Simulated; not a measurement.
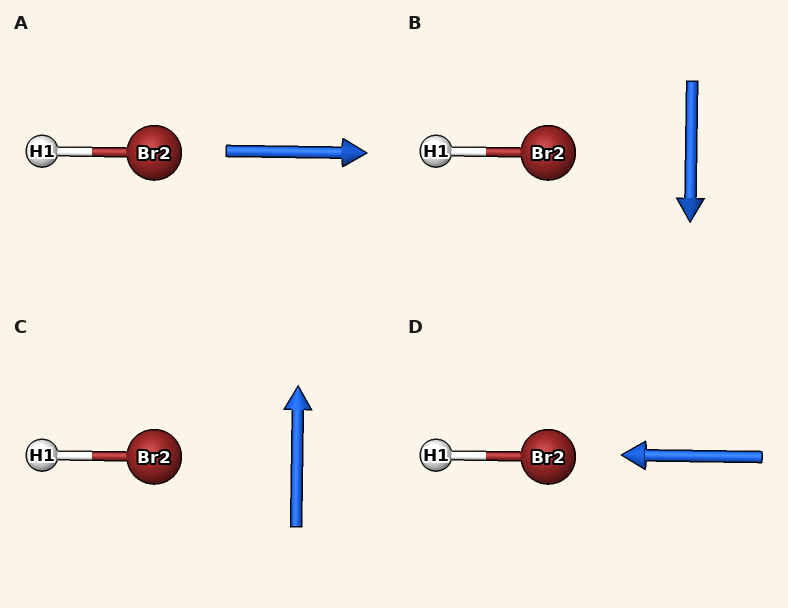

The same molecule four times, each with an arrow. Computed geometry: PBE0-D4/def2-TZVP optimisation. Method: RKS PBE0-D4/def2-TZVP.

> Which arrow points along the dipole moment, from the negative to the positive end?

D. The dipole moment is 0.95 D; it points from the side of Br2 to the side of H1 (the outermost atoms at the two ends).

Cost: the PBE0-D4/def2-TZVP vibrational analysis behind this (2 atoms in its input) took 3 s of wall time on 8 threads of Arm Neoverse V1. The host was shared with other jobs. The program was a development build.
